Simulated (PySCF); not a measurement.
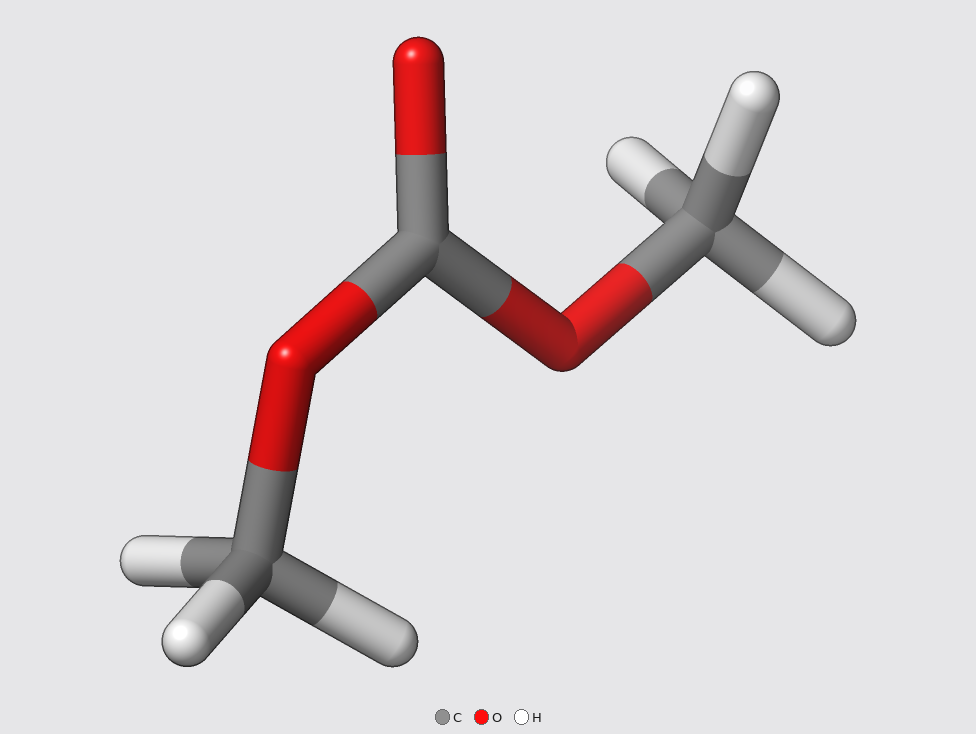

Geometry: an image of a reaction path computed with GFN2-xTB, not a minimum. Method: PBE0/pcSseg-1, gas phase (PySCF 2.14.0).

Predict the main results.

The species is C3H6O3 (`COC(=O)OC`).
- dipole moment: 3.60 D
- HOMO energy (Kohn–Sham orbital): −8.28 eV
- LUMO energy (Kohn–Sham orbital): 1.09 eV
- HOMO–LUMO gap: 9.37 eV

Cost: the PBE0/pcSseg-1 NMR shielding run behind this (12 atoms in its input) took 8.3 s (wall time) on one thread of Arm Neoverse V1, with a peak memory of 0.64 GiB. The host was shared, so the time is rough.
